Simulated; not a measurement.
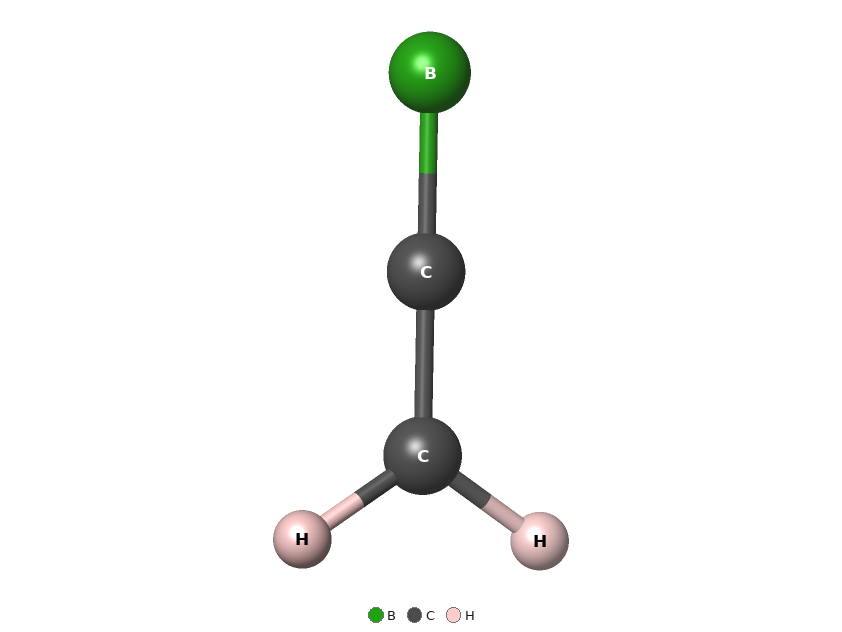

Charge −1, singlet. The geometry was computed by an optimisation with PBE0-D4/def2-TZVPD. No frequency run is at hand to confirm it as a minimum. Properties computed with RHF-CCSD(T), frozen core/def2-TZVPPD.

Estimate the T1 diagnostic.

Answer. 0.016.

Run time: the CCSD(T)/def2-TZVPPD run behind this (5 atoms in its input) took 11 s of wall time on 2 threads of Arm Neoverse V2. The host was shared, and the program was a development build.
